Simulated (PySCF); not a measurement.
NMR shielding calculation of C₅H₉BrO

The run: NMR shielding calculation of C₅H₉BrO, SMILES CO[C@@H]1CC[C@H]1Br. Method and program: GIAO LC-wPBE/6-31G NMR shielding, non-relativistic, gas phase (PySCF 2.14.0).

The geometry comes from this level: GFN2-xTB. It belongs to a series of runs on one base structure; here: LC-wPBE/6-31G; aux def2-universal-jkfit. Figures and captions count atoms from 1; the log counts them from 0 in places.

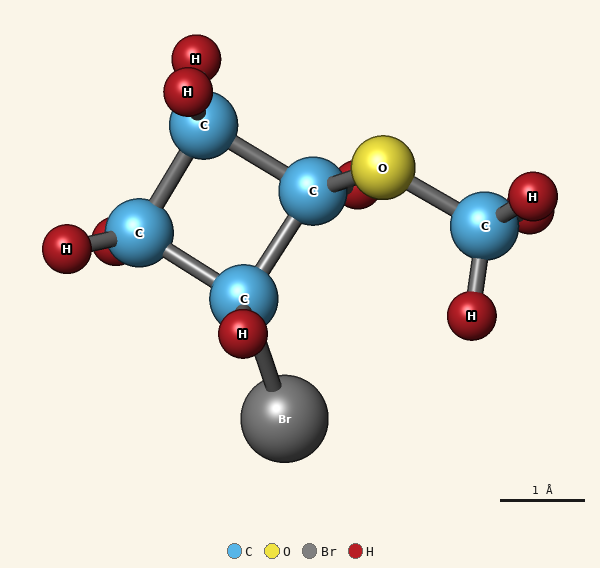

*The structure as given in the input (ball-and-stick view, seen at a tilt).*

**Input file**
```
{"job": {"kind": "nmr", "xc": "LC-wPBE", "basis": "6-31G", "pop": false, "scf": {"aux": "def2-universal-jkfit"}}, "charge": 0, "multiplicity": 1}
C      2.336242    -0.353034    -0.491658
O      1.347377    -0.290930     0.511322
C      0.190661     0.382138     0.122474
C     -0.873583     0.481634     1.228498
C     -1.945153     0.026939     0.224979
C     -0.828193    -0.408843    -0.725274
Br    -1.014368     0.113513    -2.593903
H      1.999035    -0.935437    -1.355966
H      2.615912     0.651316    -0.830548
H      3.198561    -0.840559    -0.042329
H      0.434289     1.353879    -0.330330
H     -1.006166     1.463735     1.673476
H     -0.679216    -0.251810     2.006559
H     -2.620099    -0.760382     0.552634
H     -2.528458     0.857281    -0.168035
H     -0.634439    -1.480495    -0.716166
```

The first line tells a small driver script what to run in PySCF; the rest is the geometry in Å.

Machine: 1 CPU thread, shared host.

Run as:
```bash
OMP_NUM_THREADS=1 python <driver script> task.json out
```

**What the program printed**
```
final grid: 128672 points
cycle   1  E = -2844.2126577723  dE =  3.058e-01  |g| = 6.201e-01  |ddm| = 3.657e+00
cycle   2  E = -2844.2286145419  dE = -1.596e-02  |g| = 6.516e-01  |ddm| = 1.359e+00
cycle   3  E = -2844.3074004975  dE = -7.879e-02  |g| = 4.417e-02  |ddm| = 6.035e-01
cycle   4  E = -2844.3079955429  dE = -5.950e-04  |g| = 2.657e-02  |ddm| = 1.228e-01
cycle   5  E = -2844.3081562902  dE = -1.607e-04  |g| = 4.546e-03  |ddm| = 3.612e-02
cycle   6  E = -2844.3081659182  dE = -9.628e-06  |g| = 1.451e-03  |ddm| = 1.538e-02
cycle   7  E = -2844.3081671062  dE = -1.188e-06  |g| = 6.037e-04  |ddm| = 4.728e-03
cycle   8  E = -2844.3081672866  dE = -1.804e-07  |g| = 9.564e-05  |ddm| = 2.085e-03
cycle   9  E = -2844.3081672947  dE = -8.092e-09  |g| = 3.222e-05  |ddm| = 4.134e-04
cycle  10  E = -2844.3081672953  dE = -5.812e-10  |g| = 1.404e-05  |ddm| = 9.819e-05
converged SCF energy = -2844.3081672953

GIAO shielding tensors (ppm)
atom      isotropic    diamagn.    paramagn.     s11        s22        s33       span
  0 C      151.590     243.755     -92.165    121.722    132.538    200.509     78.787
  1 O      298.912     393.697     -94.785    275.638    289.426    331.671     56.033
  2 C      124.306     240.463    -116.157    106.321    114.355    152.242     45.921
  3 C      179.967     248.975     -69.008    162.522    174.810    202.569     40.047
  4 C      179.947     250.109     -70.162    158.273    174.132    207.437     49.163
  5 C      156.290     252.844     -96.554    130.158    158.694    180.017     49.860
  6 Br    2290.488    3115.865    -825.376   1850.830   2014.933   3005.702   1154.872
  7 H       29.425      28.536       0.889     24.531     29.345     34.400      9.869
  8 H       29.916      28.566       1.350     26.836     27.171     35.741      8.905
  9 H       29.210      28.939       0.271     24.643     26.731     36.257     11.615
 10 H       29.377      30.277      -0.900     27.056     30.249     30.826      3.770
 11 H       30.625      30.560       0.065     26.677     27.366     37.831     11.154
 12 H       30.861      30.714       0.146     27.087     28.634     36.861      9.774
 13 H       30.699      30.427       0.272     26.581     27.528     37.987     11.407
 14 H       31.229      31.105       0.124     26.785     30.659     36.242      9.458
 15 H       29.316      31.328      -2.012     24.836     29.177     33.934      9.098
```

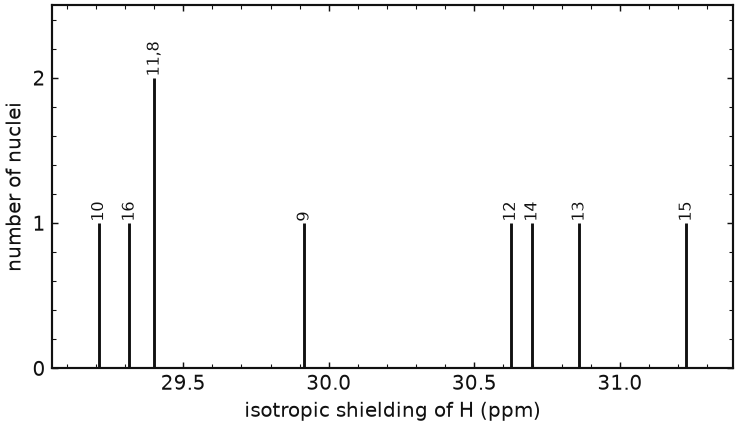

*Isotropic shieldings of the hydrogen nuclei in this fixed geometry, labelled by atom number; shielding grows to the right, so chemical shift grows to the left.*

The least shielded is H10 (29.2 ppm), the most shielded H15 (31.2 ppm).

**Summary**

- outcome: converged
- total energy: −2844.308167 hartree
- HOMO: −9.86 eV
- LUMO: 2.55 eV
- dipole moment: 1.00 D
- isotropic shielding, C: 124.3 to 180.0 ppm
- isotropic shielding, O: 298.9 ppm
- isotropic shielding, Br: 2290.5 ppm
- isotropic shielding, H: 29.2 to 31.2 ppm
- wall time: 24 s
- peak memory: 0.58 GiB

Settings chosen away from the usual ones: LC-wPBE/6-31G; aux def2-universal-jkfit. Spin–orbit coupling is left out, which matters for the heavy atoms.

Hardware: one thread of Arm Neoverse V1. The machine was shared with other jobs.
